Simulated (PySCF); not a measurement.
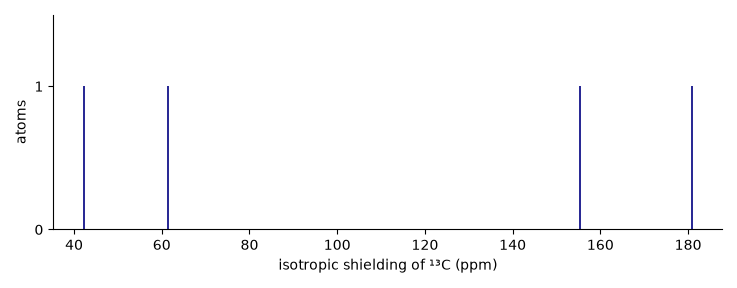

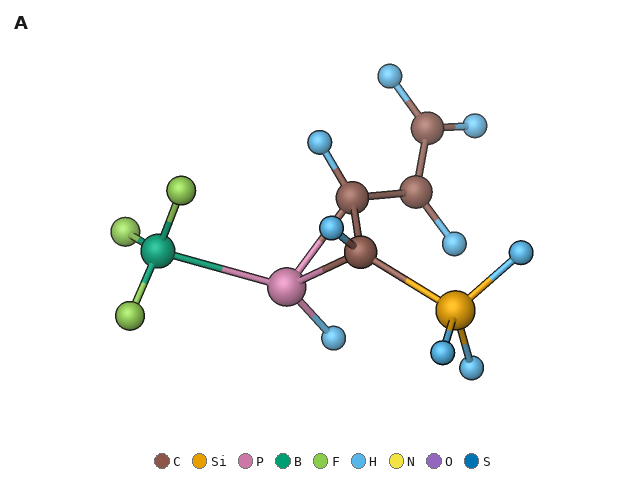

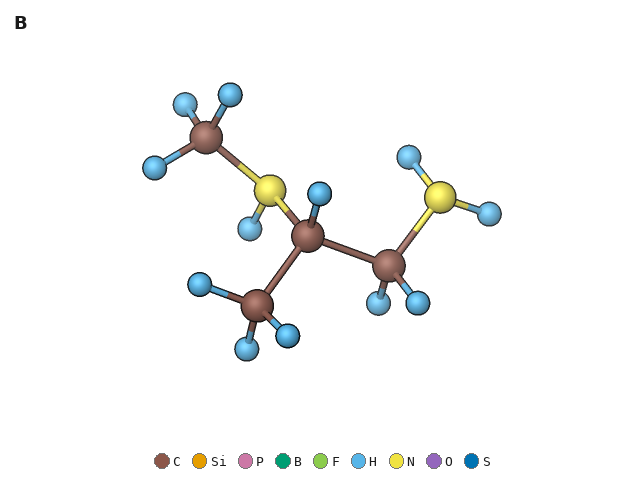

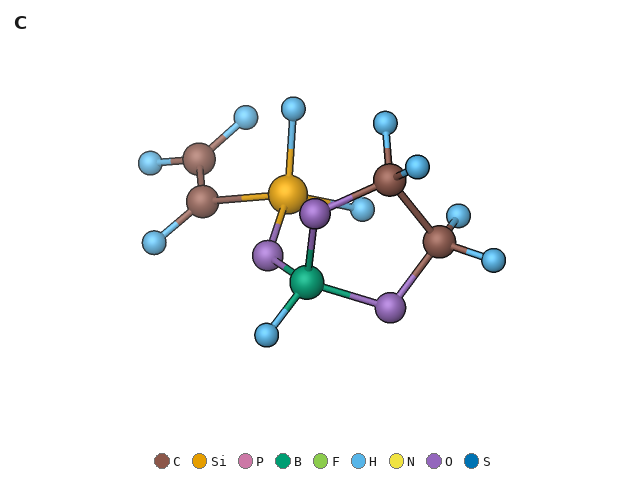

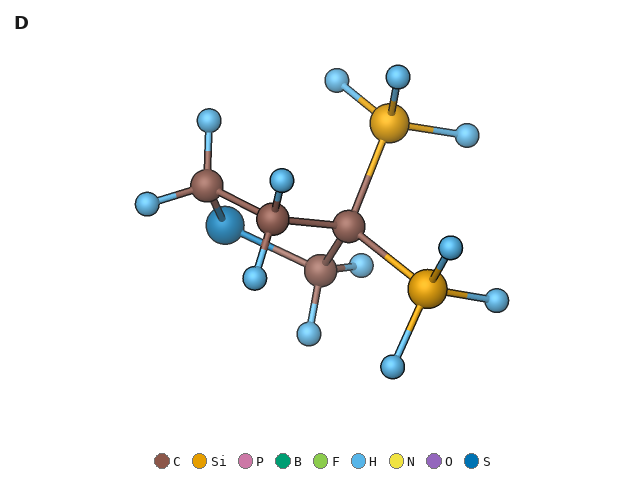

The sticks are computed shieldings of one of the molecules, for one fixed geometry (GFN2-xTB) with near-equal lines merged to their mean. Low shielding means a high chemical shift. Method: GIAO PBE0/pcSseg-1 NMR shielding, non-relativistic, gas phase (PySCF 2.14.0).

**Which molecule gives this pattern?**

A, `C=C[C@@H]1[C@H]([SiH3])[P@H+]1[B-](F)(F)F`. Its 4 C atoms give lines at 42.2, 61.5, 155.4, 180.9 ppm.

The geometry is semi-empirical. Around B, P, Si such bond lengths and angles can be off by a tenth of an ångström or more and by several degrees, and values that hang on the shape move with them.

Timing: 4 timed runs behind this (PBE0/pcSseg-1 NMR shielding; inputs of 18 to 19 atoms) took 31 s to 1.8 min of wall time each, on one thread of Arm Neoverse N1. The hosts were shared, so the times are rough.
